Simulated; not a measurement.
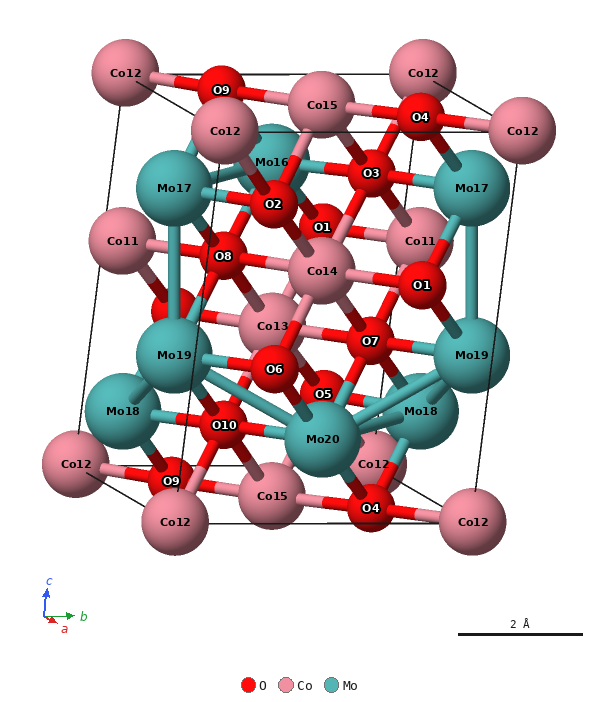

Fig. 1: The starting structure (ball-and-stick view of the cell of the calculation, seen slightly off an axis; atoms are numbered from 1 in the order of the input). An atom can appear more than once, as a periodic image.

**CoMoO₂: geometry relaxation (part 1 of 6)**

System: CoMoO₂ (20 atoms in the cell).
Method: DFT PBE, scalar-relativistic, plane waves, PAW.

The structure was built on a prototype by a generator; it need not be a known phase. The run did not end well. It belongs to a series of runs on one base structure; here: elements placed on the rock salt lattice with unlike neighbours. Figures and captions count atoms from 1; the log counts them from 0 in places.

## The program's output
```
Engine: dft, x86_64-unknown-linux-gnu
Pseudopotentials: kind: paw
Pseudopotential: O, paw, valence charge 6, recommended cutoff 420 eV (normal), O.paw
Pseudopotential: Co, paw, valence charge 17, recommended cutoff 420 eV (normal), Co.paw
Pseudopotential: Mo, paw, valence charge 14, recommended cutoff 420 eV (normal), Mo.paw
Functional definition: PBE
  parameter kappa = 0.804
  parameter beta = 0.06672455060314922
  exchange = pbe_x(kappa = kappa, mu = beta*pi^2/3)
  correlation = pbe_c(beta = beta)
Crystal: 20 atoms, lattice volume = 151.932 Å³
Basis set: ecut = 420 eV, 2975 PW (Γ), exchange–correlation on 72×72×100 points (8 copies of the dense FFT grid, shifted against one another)
Bands: 138, of which v1, the nominal top of the filled ones, is band 108 counted from 1 (107 counted from 0)
Symmetry: 1 space group operations
k-points: 9 of 18 (time reversal used)
Non-local potential: O, projectors of the file, l = 0: 2, l = 1: 2, l = 2: 1
Non-local potential: Co, projectors of the file, l = 0: 3, l = 1: 2, l = 2: 3, l = 3: 1
Non-local potential: Mo, projectors of the file, l = 0: 3, l = 1: 2, l = 2: 2, l = 3: 1
PAW form: soft (Blöchl's): semilocal exchange-correlation on the pseudo side does not see the compensation charge
PAW one-centre angular grid: O, 110 points (default); XC on 64 Gauss nodes
PAW one-centre angular grid: Co, 590 points (default); XC on 64 Gauss nodes
PAW one-centre angular grid: Mo, 590 points (default); XC on 64 Gauss nodes
Initial density: superposition of atomic densities (chi_scale 0.1, normalization cell, long waves kept (reshape's long-wave potential 0.10 eV rms))
Starting moments: Σ|m| = 15 μB on 5 of 20 sites
Initial wavefunctions: pseudopotential atomic-orbital guess
Functional: x = pbe(κ = 0.804, μ = 0.2195149727645171), c = pbe(β = 0.06672455060314922)
SCF iter   1: F=—  HF=-56116.751813 eV  |F-HF|=—  |Δ(HF+E_count)|=         —  Δρ=5.31e-1 (↑1.04e-1 ↓5.31e-1)  dr2=5.41e2  dr2_m=7.64e1  M=0.583 μB ∫|m|=1.337 μB  β_m=0.30  ethr=3.10e-3  ⟨swp⟩=5.6  Hψ=8435  notcnv=0  defer=9
preconditioner: auto → Kerker (q_TF=auto, 2.891 Å⁻¹)  [metal: Δε(μ)=0.063 eV  Ē_g=18.300 eV  σ=0.100 eV  W_gap=0.32  n_scr=62 (ndim 8)  ℏωp=38.7 eV  f_vac=0.000  D(μ)=5.65/eV (n_scr^D=34)]
spin=Collinear: Kerker preconditioning applied to the charge; magnetization (m = ρ↑ − ρ↓) channel mixes plain (no charge-response kernel on spin).
SCF iter   2: F=—  HF=-56058.363473 eV  |F-HF|=—  |Δ(HF+E_count)|=    5.84e1  Δρ=1.40e-1 (↑1.40e-1 ↓8.63e-2)  dr2=3.05e1  dr2_m=1.99e0  M=13.466 μB ∫|m|=13.603 μB  β_m=0.30  ethr=3.10e-3  ⟨swp⟩=4.3  Hψ=5832  notcnv=0  defer=345
SCF iter   3: F=—  HF=-56055.086529 eV  |F-HF|=—  |Δ(HF+E_count)|=    3.28e0  Δρ=1.49e-1 (↑7.13e-2 ↓1.49e-1)  dr2=2.85e1  dr2_m=1.48e1  M=8.892 μB ∫|m|=9.147 μB  β_m=0.30  ethr=3.10e-3  ⟨swp⟩=3.2  Hψ=5213  notcnv=0  defer=306
SCF iter   4: F=—  HF=-56054.129233 eV  |F-HF|=—  |Δ(HF+E_count)|=   9.57e-1  Δρ=9.63e-2 (↑9.63e-2 ↓9.56e-2)  dr2=3.44e1  dr2_m=2.36e0  M=14.342 μB ∫|m|=14.492 μB  β_m=0.30  ethr=3.10e-3  ⟨swp⟩=2.3  Hψ=3398  notcnv=0  defer=336
SCF iter   5: F=—  HF=-56054.709676 eV  |F-HF|=—  |Δ(HF+E_count)|=   5.80e-1  Δρ=8.85e-2 (↑8.28e-2 ↓8.85e-2)  dr2=3.77e1  dr2_m=1.19e0  M=15.585 μB ∫|m|=15.733 μB  β_m=0.30  ethr=3.10e-3  ⟨swp⟩=2.6  Hψ=4105  notcnv=0  defer=324
SCF iter   6: F=—  HF=-56053.632551 eV  |F-HF|=—  |Δ(HF+E_count)|=    1.08e0  Δρ=5.46e-2 (↑5.46e-2 ↓5.36e-2)  dr2=5.52e-1  dr2_m=3.94e0  M=12.668 μB ∫|m|=12.972 μB  β_m=0.30  ethr=3.10e-3  ⟨swp⟩=2.6  Hψ=3115  notcnv=0  defer=321
SCF iter   7: F=—  HF=-56054.298715 eV  |F-HF|=—  |Δ(HF+E_count)|=   6.66e-1  Δρ=4.62e-2 (↑4.62e-2 ↓1.65e-2)  dr2=3.79e0  dr2_m=7.76e-1  M=13.951 μB ∫|m|=14.196 μB  β_m=0.30  ethr=2.57e-4  ⟨swp⟩=2.4  Hψ=3516  notcnv=0  defer=319
Mixer restart at iter 7: flushing history
spin-set hold released at iteration 7 (the charge has settled, or the pull on large starting moments outlasts its swing): the magnetisation degrees of freedom join the quasi-Newton model from the next iteration; the mixer history was flushed
SCF iter   8: F=—  HF=-56054.445738 eV  |F-HF|=—  |Δ(HF+E_count)|=   1.47e-1  Δρ=5.56e-2 (↑2.73e-2 ↓5.56e-2)  dr2=1.56e0  dr2_m=2.24e0  M=12.411 μB ∫|m|=12.738 μB  β_m=0.35  ethr=2.57e-4  ⟨swp⟩=2.8  Hψ=4469  notcnv=0  defer=319
SCF iter   9: F=—  HF=-56054.602974 eV  |F-HF|=—  |Δ(HF+E_count)|=   1.57e-1  Δρ=3.38e-2 (↑3.38e-2 ↓3.17e-2)  dr2=3.89e0  dr2_m=4.49e-1  M=13.541 μB ∫|m|=13.823 μB  β_m=0.10  ethr=2.57e-4  ⟨swp⟩=2.5  Hψ=4957  notcnv=0  defer=323
SCF iter  10: F=—  HF=-56054.520825 eV  |F-HF|=—  |Δ(HF+E_count)|=   8.21e-2  Δρ=1.98e-2 (↑1.98e-2 ↓1.88e-2)  dr2=1.27e-1  dr2_m=4.81e-1  M=12.865 μB ∫|m|=13.191 μB  β_m=0.16  ethr=2.57e-4  ⟨swp⟩=2.6  Hψ=4435  notcnv=0  defer=323
SCF iter  11: F=—  HF=-56054.611757 eV  |F-HF|=—  |Δ(HF+E_count)|=   9.09e-2  Δρ=1.18e-2 (↑9.40e-3 ↓1.18e-2)  dr2=5.51e-2  dr2_m=1.50e-1  M=12.695 μB ∫|m|=13.045 μB  β_m=0.31  ethr=5.93e-5  ⟨swp⟩=2.2  Hψ=2903  notcnv=0  defer=321
SCF iter  12: F=—  HF=-56054.640769 eV  |F-HF|=—  |Δ(HF+E_count)|=   2.90e-2  Δρ=8.13e-3 (↑2.37e-3 ↓8.13e-3)  dr2=1.06e-1  dr2_m=3.03e-2  M=12.634 μB ∫|m|=13.013 μB  β_m=0.33  ethr=2.56e-5  ⟨swp⟩=2.4  Hψ=4351  notcnv=0  defer=321
SCF iter  13: F=—  HF=-56054.638887 eV  |F-HF|=—  |Δ(HF+E_count)|=   1.88e-3  Δρ=4.46e-3 (↑1.79e-3 ↓4.46e-3)  dr2=2.79e-2  dr2_m=1.09e-2  M=12.697 μB ∫|m|=13.084 μB  β_m=0.40  ethr=2.56e-5  ⟨swp⟩=1.3  Hψ=2316  notcnv=0  defer=319
SCF iter  14: F=—  HF=-56054.639010 eV  |F-HF|=—  |Δ(HF+E_count)|=   1.23e-4  Δρ=1.71e-3 (↑1.46e-3 ↓1.71e-3)  dr2=4.58e-3  dr2_m=1.83e-3  M=12.801 μB ∫|m|=13.203 μB  β_m=0.70  ethr=1.30e-5  ⟨swp⟩=1.9  Hψ=2444  notcnv=0  defer=319
SCF iter  15: F=—  HF=-56054.641029 eV  |F-HF|=—  |Δ(HF+E_count)|=   2.02e-3  Δρ=2.97e-3 (↑1.05e-3 ↓2.97e-3)  dr2=1.58e-2  dr2_m=3.07e-3  M=12.849 μB ∫|m|=13.272 μB  β_m=0.81  ethr=2.13e-6  ⟨swp⟩=2.0  Hψ=3385  notcnv=0  defer=319  recentre
SCF iter  16: F=—  HF=-56054.641294 eV  |F-HF|=—  |Δ(HF+E_count)|=   2.66e-4  Δρ=2.36e-3 (↑1.17e-3 ↓2.36e-3)  dr2=1.36e-2  dr2_m=1.48e-3  M=12.862 μB ∫|m|=13.294 μB  β_m=0.65  ethr=2.13e-6  ⟨swp⟩=2.0  Hψ=4095  notcnv=0  defer=319
SCF iter  17: F=—  HF=-56054.641244 eV  |F-HF|=—  |Δ(HF+E_count)|=   5.01e-5  Δρ=1.30e-3 (↑7.56e-4 ↓1.30e-3)  dr2=5.54e-3  dr2_m=3.67e-4  M=12.847 μB ∫|m|=13.290 μB  β_m=0.55  ethr=2.13e-6  ⟨swp⟩=2.0  Hψ=4103  notcnv=0  defer=319
SCF iter  18: F=—  HF=-56054.641201 eV  |F-HF|=—  |Δ(HF+E_count)|=   4.36e-5  Δρ=9.22e-4 (↑4.73e-4 ↓9.22e-4)  dr2=1.67e-3  dr2_m=3.16e-4  M=12.892 μB ∫|m|=13.344 μB  β_m=0.59  ethr=2.13e-6  ⟨swp⟩=1.4  Hψ=2190  notcnv=0  defer=319
SCF iter  19: F=—  HF=-56054.641318 eV  |F-HF|=—  |Δ(HF+E_count)|=   1.17e-4  Δρ=7.43e-4 (↑4.80e-4 ↓7.43e-4)  dr2=1.17e-3  dr2_m=2.32e-4  M=12.916 μB ∫|m|=13.375 μB  β_m=0.62  ethr=7.76e-7  ⟨swp⟩=2.0  Hψ=2535  notcnv=0  defer=319
SCF iter  20: F=—  HF=-56054.641686 eV  |F-HF|=—  |Δ(HF+E_count)|=   3.68e-4  Δρ=6.50e-4 (↑3.82e-4 ↓6.50e-4)  dr2=9.00e-4  dr2_m=1.81e-4  M=12.973 μB ∫|m|=13.451 μB  β_m=0.57  ethr=5.46e-7  ⟨swp⟩=2.0  Hψ=2740  notcnv=0  defer=319
SCF iter  21: F=—  HF=-56054.642024 eV  |F-HF|=—  |Δ(HF+E_count)|=   3.38e-4  Δρ=6.56e-4 (↑3.34e-4 ↓6.56e-4)  dr2=1.01e-3  dr2_m=1.53e-4  M=13.054 μB ∫|m|=13.551 μB  β_m=0.62  ethr=4.19e-7  ⟨swp⟩=2.0  Hψ=3716  notcnv=0  defer=319
SCF iter  22: F=—  HF=-56054.642260 eV  |F-HF|=—  |Δ(HF+E_count)|=   2.36e-4  Δρ=9.02e-4 (↑3.42e-4 ↓9.02e-4)  dr2=1.65e-3  dr2_m=2.00e-4  M=13.125 μB ∫|m|=13.643 μB  β_m=0.50  ethr=4.19e-7  ⟨swp⟩=2.2  Hψ=3846  notcnv=0  defer=319
SCF iter  23: F=—  HF=-56054.642244 eV  |F-HF|=—  |Δ(HF+E_count)|=   1.57e-5  Δρ=3.09e-4 (↑2.33e-4 ↓3.09e-4)  dr2=2.49e-4  dr2_m=4.49e-5  M=13.152 μB ∫|m|=13.678 μB  β_m=0.52  ethr=4.19e-7  ⟨swp⟩=2.0  Hψ=2551  notcnv=0  defer=319
SCF iter  24: F=—  HF=-56054.642295 eV  |F-HF|=—  |Δ(HF+E_count)|=   5.08e-5  Δρ=4.55e-4 (↑1.49e-4 ↓4.55e-4)  dr2=4.12e-4  dr2_m=5.37e-5  M=13.166 μB ∫|m|=13.695 μB  β_m=0.44  ethr=1.16e-7  ⟨swp⟩=2.0  Hψ=2653  notcnv=0  defer=319
SCF iter  25: F=—  HF=-56054.642301 eV  |F-HF|=—  |Δ(HF+E_count)|=   6.35e-6  Δρ=3.15e-4 (↑1.16e-4 ↓3.15e-4)  dr2=1.84e-4  dr2_m=3.46e-5  M=13.180 μB ∫|m|=13.712 μB  β_m=0.44  ethr=1.16e-7  ⟨swp⟩=2.0  Hψ=2493  notcnv=0  defer=319
SCF iter  26: F=—  HF=-56054.642309 eV  |F-HF|=—  |Δ(HF+E_count)|=   7.48e-6  Δρ=1.34e-4 (↑4.08e-5 ↓1.34e-4)  dr2=2.79e-5  dr2_m=6.61e-6  M=13.190 μB ∫|m|=13.724 μB  β_m=0.46  ethr=8.55e-8  ⟨swp⟩=1.9  Hψ=2446  notcnv=0  defer=319
SCF iter  27: F=—  HF=-56054.642289 eV  |F-HF|=—  |Δ(HF+E_count)|=   1.94e-5  Δρ=6.32e-5 (↑4.16e-5 ↓6.32e-5)  dr2=6.44e-6  dr2_m=2.37e-6  M=13.200 μB ∫|m|=13.736 μB  β_m=0.59  ethr=1.30e-8  ⟨swp⟩=2.4  Hψ=3836  notcnv=0  defer=319
SCF iter  28: F=—  HF=-56054.642291 eV  |F-HF|=—  |Δ(HF+E_count)|=   1.87e-6  Δρ=7.19e-5 (↑1.81e-5 ↓7.19e-5)  dr2=8.98e-6  dr2_m=1.63e-6  M=13.202 μB ∫|m|=13.738 μB  β_m=0.59  ethr=2.99e-9  ⟨swp⟩=2.1  Hψ=3083  notcnv=0  defer=319
SCF iter  29: F=—  HF=-56054.642292 eV  |F-HF|=—  |Δ(HF+E_count)|=   4.35e-7  Δρ=3.01e-5 (↑1.83e-5 ↓3.01e-5)  dr2=2.66e-6  dr2_m=3.19e-7  M=13.204 μB ∫|m|=13.740 μB  β_m=0.59  ethr=2.99e-9  ⟨swp⟩=2.0  Hψ=2510  notcnv=0  defer=319
SCF iter  30: F=—  HF=-56054.642292 eV  |F-HF|=—  |Δ(HF+E_count)|=   2.04e-7  Δρ=3.73e-5 (↑1.56e-5 ↓3.73e-5)  dr2=3.18e-6  dr2_m=3.01e-7  M=13.206 μB ∫|m|=13.742 μB  β_m=0.55  ethr=1.24e-9  ⟨swp⟩=2.0  Hψ=2551  notcnv=0  defer=319
SCF iter  31: F=—  HF=-56054.642292 eV  |F-HF|=—  |Δ(HF+E_count)|=   2.53e-9  Δρ=2.41e-5 (↑6.32e-6 ↓2.41e-5)  dr2=1.26e-6  dr2_m=1.59e-7  M=13.207 μB ∫|m|=13.744 μB  β_m=0.47  ethr=1.24e-9  ⟨swp⟩=2.0  Hψ=2576  notcnv=0  defer=319
SCF iter  32: F=—  HF=-56054.642292 eV  |F-HF|=—  |Δ(HF+E_count)|=   3.67e-8  Δρ=1.03e-5 (↑3.94e-6 ↓1.03e-5)  dr2=1.68e-7  dr2_m=4.10e-8  M=13.207 μB ∫|m|=13.744 μB  β_m=0.73  ethr=5.87e-10  ⟨swp⟩=1.6  Hψ=2227  notcnv=0  defer=319
SCF iter  33: F=—  HF=-56054.642292 eV  |F-HF|=—  |Δ(HF+E_count)|=   3.28e-8  Δρ=1.42e-5 (↑3.41e-6 ↓1.42e-5)  dr2=4.33e-7  dr2_m=4.52e-8  M=13.208 μB ∫|m|=13.745 μB  β_m=0.63  ethr=4.65e-11  ⟨swp⟩=10.6  Hψ=10434  notcnv=0
SCF iter  34: F=—  HF=-56054.642292 eV  |F-HF|=—  |Δ(HF+E_count)|=   1.01e-8  Δρ=7.94e-6 (↑3.36e-6 ↓7.94e-6)  dr2=1.79e-7  dr2_m=1.09e-8  M=13.208 μB ∫|m|=13.745 μB  β_m=0.48  ethr=7.83e-11  ⟨swp⟩=2.0  Hψ=2590  notcnv=0
SCF iter  35: F=-56054.642292 eV  HF=-56054.642292 eV  |F-HF|=4.25e-8  |Δ(HF+E_count)|=   5.70e-9  Δρ=4.92e-6 (↑1.57e-6 ↓4.92e-6)  dr2=4.92e-8  dr2_m=5.12e-9  M=13.208 μB ∫|m|=13.745 μB  ethr=4.65e-11  ⟨swp⟩=3.0  Hψ=6404  notcnv=0
SCF 1 converged in 35 iterations: F = -56054.642292 eV  dr2 = 4.92e-8
  greatest PAW one-centre occupation: 1.005 electrons in one spin orbital (limit 2), on the Co atom at site 10 (counted from 0), in its partial waves of l = 1
relax step   1: F+E_penalty+E_count = -56054.64229167 eV  Δ(F+E_penalty+E_count) = +0.000e0 eV  max|allowed force component| = 3.231e0 eV/Å  Δτ_max = 0.0000 Å  P = +125.917 GPa  Ω = 151.932 Å³  (35 SCF iters, dr2 threshold 1.00e-7 eV, accepted)
Crystal: 20 atoms, lattice volume = 174.528 Å³
Basis set: ecut = 420 eV, 3403 PW (Γ), exchange–correlation on 72×72×100 points (8 copies of the dense FFT grid, shifted against one another)
Initial density: handed on by an earlier stage of this run
Starting moments: Σ|m| = 15 μB on 5 of 20 sites; this step starts from the density that it was given
Initial wavefunctions: those handed on with the density
```

Time and hardware: the PBE cell relaxation behind this (20 atoms in its input) was stopped at its time limit after 12 min of wall time on 4 threads of Intel Xeon Platinum 8259CL (Skylake/Cascade Lake), with a peak memory of 1.8 GiB. Command: `dft run input.yaml --threads 4 --pin off --max-ram 9216MiB --backend cpu --events-out ev --progress --plain --runs-dir out`. The host was shared, so the time is rough. The program was a development build.
